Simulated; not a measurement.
## Run report: Mo, single-point calculation

System: Mo (1 atom in the cell).
Method: DFT, LDA, all-electron LAPW, no spin polarisation.

Some settings of this run were made unusual or wrong on purpose. Figures and captions count atoms from 1; the log counts them from 0 in places.

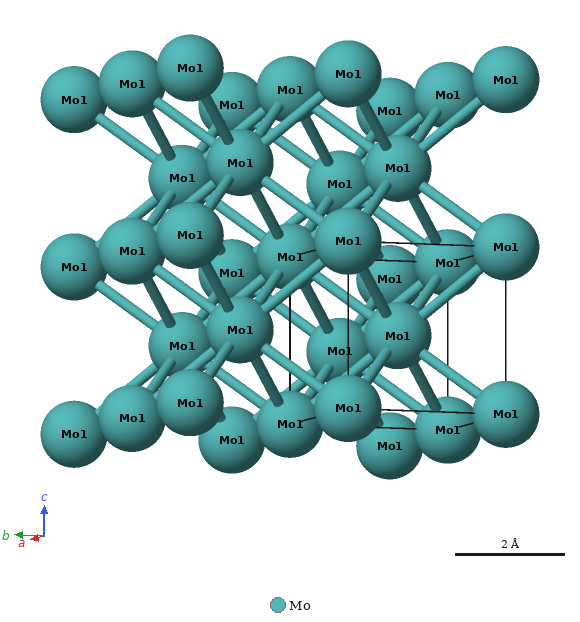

**Figure 1.** The input geometry (ball-and-stick view of the cell 2 times as large as that of the calculation, set on its symmetry axes, repeated 2 × 2 × 2, seen at an oblique angle; atoms are numbered from 1 in the order of the input). An atom can appear more than once, as a periodic image. Near neighbours in the periodic cell (some may lie outside the picture): Mo has 8 Mo at 2.70 Å.

**Input**
```yaml
crystal:
  lattice:
    - [-1.5559621154, 1.5559621154, 1.5559621154]
    - [1.5559621154, -1.5559621154, 1.5559621154]
    - [1.5559621154, 1.5559621154, -1.5559621154]
  atoms:
    - { symbol: Mo, position: [0.0, 0.0, 0.0] }
kpoints:
  mp_grid: { grid: [17, 17, 17] }
  band_path:
    path:
      - [0.0, 0.0, 0.0]
      - [0.5, -0.5, 0.5]
      - [0.0, 0.0, 0.5]
      - [0.0, 0.0, 0.0]
      - [0.25, 0.25, 0.25]
      - [0.5, -0.5, 0.5]
      - [0.25, 0.25, 0.25]
      - [0.0, 0.0, 0.5]
    npoints: 14
scf:
  occupations: { method: fixed }
  max_iter: 80
hamiltonian:
  xc: lda
  pseudopotentials: { kind: all_electron, lapw: { basis_error: 0.001 } }
output:
  forces: true
  stress: true
  eigenvalues: true
  populations: true
```

Launched with:
```bash
dft run input.yaml --threads 1 --pin off --max-ram 2048MiB --backend cpu --events-out ev --progress --plain --runs-dir out
```

**What the program printed**
```
Mo: projections on atomic orbitals take those of the free atom 1s2 2s2 2p6 3s2 3p6 3d10 4s2 4p6 4d5 5s1, of charge +0.00 (hamiltonian.pseudopotentials.projection_atoms)
LAPW: plane waves up to 8.219 Å⁻¹, error target 1.0e-3 eV per atom; small_component_spin mean_spin; Mo in spheres of 1.348 Å, 30 of its electrons in bands, Dirac shells [] (how accurate: hamiltonian.pseudopotentials.lapw.basis_error, Limitations)
Engine: dft, aarch64-unknown-linux-gnu
Pseudopotentials: kind: all_electron
Pseudopotential: Mo, LAPW, valence charge 30, lapw/all_electron/scalar/gaussian/Mo, Koelling and Harmon's equation, gaussian nucleus
Functional definition: SPW92
  exchange = slater_x
  correlation = pw_c
davidson cushion auto → on  (no smearing: the cushion is to keep the highest requested band from converging to the state above it; pin scf.eigensolver.cushion to override)
Crystal: 1 atoms, lattice volume = 15.068 Å³
Basis set: ecut = 257.39638099213835 eV, 141 PW (Γ), exchange–correlation at level 2
Bands: 19, of which v1, the nominal top of the filled ones, is band 15 counted from 1 (14 counted from 0)
Symmetry: 48 space group operations
Space group: Im-3m (ITA 229), of the structure as read, at distance tolerance 2.5e-5 Å
k-points: 165 of 4913
Non-local potential: Mo, projectors of the file, none
Initial density: superposition of atomic densities (chi_scale 0.1, normalization cell)
Initial wavefunctions: plane waves of lowest kinetic energy (no species holds an atomic orbital)
Functional: x = slater, c = lda
iter 1 solved again at ethr=9.56e-4 eV; its pass at ethr=1.00e-1 eV (dr2=2.87e-1 eV) is discarded
SCF iter   1: F=—  HF=-110065.210491 eV  |F-HF|=—  |Δ(HF+E_count)|=         —  Δρ=5.74e-2  dr2=2.88e-1  ethr=9.56e-4  ⟨swp⟩=2.3  Hψ=19236  notcnv=0
preconditioner: auto → none  [insulator: Δε(μ)=0.000 eV  Ē_g=10.952 eV  n_scr=12 (ndim 8)  ℏωp=23.4 eV  f_vac=0.000  ε∞_Penn≈5.6]
iter 2 solved again at ethr=4.16e-5 eV; its pass at ethr=9.56e-4 eV (dr2=1.25e-2 eV) is discarded
SCF iter   2: F=—  HF=-110064.549462 eV  |F-HF|=—  |Δ(HF+E_count)|=   6.61e-1  Δρ=1.32e-2  dr2=1.25e-2  ethr=4.16e-5  ⟨swp⟩=2.0  Hψ=16709  notcnv=0
SCF iter   3: F=—  HF=-110064.530485 eV  |F-HF|=—  |Δ(HF+E_count)|=         —  Δρ=5.13e-3  dr2=1.82e-3  ethr=4.16e-5  ⟨swp⟩=2.0  Hψ=9735  notcnv=0
the basis was enlarged: its passes take 548.7 KiB over the memory plan, 1 of 1 planned eigensolver slots
SCF iter   4: F=—  HF=-110064.528723 eV  |F-HF|=—  |Δ(HF+E_count)|=   1.76e-3  Δρ=5.02e-4  dr2=1.45e-5  ethr=6.07e-6  ⟨swp⟩=2.0  Hψ=9736  notcnv=0  defer=1
SCF iter   5: F=—  HF=-110064.528713 eV  |F-HF|=—  |Δ(HF+E_count)|=   1.08e-5  Δρ=4.38e-5  dr2=1.10e-7  ethr=4.85e-8  ⟨swp⟩=2.2  Hψ=9762  notcnv=0  defer=1
SCF iter   6: F=-110064.528713 eV  HF=-110064.528713 eV  |F-HF|=4.42e-9  |Δ(HF+E_count)|=   4.42e-8  Δρ=2.25e-6  dr2=4.73e-10  ethr=3.67e-10  ⟨swp⟩=2.7  Hψ=9904  notcnv=0  defer=1
SCF 1 converged in 6 iterations: F = -110064.528713 eV  dr2 = 4.73e-10
WARN: a fill by count may have filled part of one level: at k-index 0 the highest filled band, 22.686507 eV, and the lowest empty band, 22.686507 eV, stand 2.132e-14 eV apart, within the solve's uncertainty, 3.162e-4 eV. If they are one level, whatever splits it, however little, can move the result. A smearing (`scf.occupations.method` with a `width`) well over the split that the run's distortions make, where the deck can take one, can fill the level evenly. On an open shell (a free atom, a radical) an even fill, a smearing's or one that the run's symmetry operations hold, can lie tenths of an eV above a state that splits the level, and an energy difference taken against it is then off by as much. To look for that state on an open shell, re-run with `crystal.symmetry.detect: false`, without `crystal.symmetry.time_reversal: true` (on a non-collinear deck from a starting moment too), where the deck allows it, and compare the energies; that run can end on one of several states, or fail to converge. If the gap is true, a tighter SCF threshold (`scf.convergence.dr2_threshold`, or `saddle.dr2_threshold`, `phonons.dr2_threshold` by `fd` or `hamiltonian.hubbard.lr.dr2_threshold` where that key governs the SCF) lowers that uncertainty; where it stays it is the eigensolver's: a larger `scf.n_extra_bands` or, on support functions, `scf.eigensolver.kind: davidson` lowers it. See `scf.occupations.method`, Limitations, in the input reference
NSCF: frozen V_eff on 99 k-points
SCF converged after 6 iterations
Free energy (F): -110064.528713 eV
Harris-Foulkes:  -110064.528713 eV  (|F-HF|=4.42e-9)
Internal energy: -110064.528713 eV  (E = F + TS)
E sigma→0 (E₀):  -110064.528713 eV
Fermi energy:    28.094767 eV
--- Per-component energies (eV) ---
  E_band       = -4054.876710
  E_kinetic    = 114029.365035
  E_xc         = -3257.097557
  E_electrostatic = -220836.796190  (all electrons and nuclei)
  E_smearing   = -0.000000  (= −TS)
  E_closure    = 0.000000  (closes the sum)
  E_atoms      = -110052.640327  (free atoms, spherical and without spin; not in F)
  Σ components = -110064.528713   (vs F -110064.528713, Δ=0.00e0)
  Basis errors (estimates in eV, not in F): energy 2.4e-4 per atom: plane waves 2.1e-4 (1.1e-4 summed), levels above the bands 0.0e0, relativity 5.5e-9, radial functions 3.0e-5, core shells 2.5e-7; eigenvalues (radial functions only) 2.7e-6; not estimated: angular momenta, meshes, grids; target (lapw.basis_error) 1.0e-3; muffin-tin radii Mo 1.348 Å
--- Forces (eV/Å), atoms counted from 1 ---
  atom   1  Mo     0.00000000    -0.00000000    -0.00000000
  max |Σ_I F_I| component: 2.96e-31 eV/Å
--- Stress (GPa, compression-positive) ---
        6.445206      -0.000000       0.000000
       -0.000000       6.445206      -0.000000
        0.000000      -0.000000       6.445206
  P = ⅓ Tr σ = 6.4452 GPa (64.452 kbar)
--- Band table (eV; the first three rows and the last of 165) ---
  k-point 0: bands = ["-351.0780", "-351.0780", "-351.0780", "-193.6587", "-193.6587", "-193.6285", "-193.6285", "-193.6285", "-37.0358", "-10.2495", "-10.2495", "-10.2495", "16.8079", "22.6865", "22.6865", "22.6865", "25.8318", "25.8318", "38.9295"]
  k-point 1: bands = ["-351.0780", "-351.0780", "-351.0780", "-193.6587", "-193.6587", "-193.6285", "-193.6285", "-193.6285", "-37.0257", "-10.3070", "-10.2671", "-10.2500", "16.9682", "22.5949", "22.6722", "22.8380", "25.6942", "25.8337", "39.0525"]
  k-point 2: bands = ["-351.0780", "-351.0780", "-351.0780", "-193.6587", "-193.6587", "-193.6285", "-193.6285", "-193.6285", "-36.9965", "-10.4701", "-10.3172", "-10.2513", "17.4208", "22.3432", "22.6075", "23.2854", "25.4051", "25.8464", "39.3432"]
  k-point 164: bands = ["-351.0780", "-351.0780", "-351.0780", "-193.6587", "-193.6587", "-193.6284", "-193.6284", "-193.6284", "-36.5153", "-11.3348", "-11.3243", "-11.3243", "18.4548", "18.4853", "28.0948", "28.0948", "28.2696", "33.2606", "33.8126"]
--- Löwdin populations: 1 site ---
  site symbol       q [e]
     0     Mo     41.9080
  spilling = 0.002191 (of n_electrons = 42.000000)
```

**Outcome**

```tsv
quantity	value
outcome	converged
space group (tolerance 0.01 Å)	Im-3m (229)
electrons in bands (core shells apart)	30
free energy	−110064.5287 eV
Fermi energy	28.095 eV
pressure	6.45 GPa
largest force (length of the vector)	under 0.001 eV/Å
hardware	1 thread of Arm Neoverse V2, 24 GiB of memory available, shared host
wall time	11 s
peak memory	0.33 GiB
```

**What went wrong**

This input holds a deliberate fault: fixed occupations whatever the gap (`scf.occupations`). Fixed occupations are valid only where a gap stays open. The program still converged, but the numbers can't be taken as results for the intended system. Notes on the run: filled and empty bands overlap.
